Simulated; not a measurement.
# Valence spectra of MXene Ti₃C₂S₂ from ultraviolet to X-rays

MXene Ti₃C₂S₂, with a = 3.081 Å in the plane. Calculated with the LDA functional (a plane-wave cutoff of 420 eV and 18 × 18 × 1 k-points). Each shell's density of states is weighted with its atomic cross section and its angular factor (unpolarised light, analyser at 45°) and broadened (Gaussian of 0.1 eV, Lorentzian of 0.05 eV growing by 0.05 eV per eV of depth). Atoms further below the surface count less.

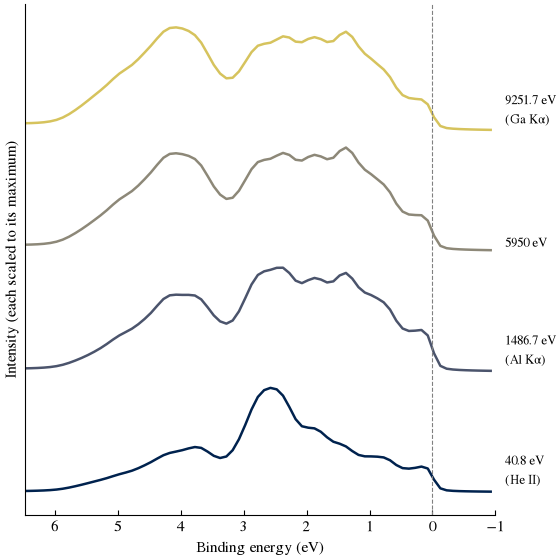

Shares of the plotted intensity:

```
    photon energy  Ti 3d (%)  S 3p (%)  S 3s (%)  C 2p (%)
  40.8 eV (He II)         71         8         0        21
1486.7 eV (Al Kα)         21        62         9         2
          5950 eV          6        54        25         1
9251.7 eV (Ga Kα)          3        45        31         0
```

S 3p gives 8 % of the plotted intensity at 40.8 eV and 45 % at 9251.7 eV. Other strong lines lie outside the plot: C 2s at 9.6 eV (with 1486.7, 5950 and 9251.7 eV photons) and S 3s at 11.5 eV (with 1486.7, 5950 and 9251.7 eV photons).

Kohn–Sham levels stand in for ionisation energies here, which is an approximation.

Cost of the run (SCF, states at listed k-points, fields at the nuclei and DOS, LDA, Ti3C2S2, 7 atoms, k-mesh 18×18×1, cutoff 420 eV): 10 s of wall time on 4 threads of Arm Neoverse V2, shared host.
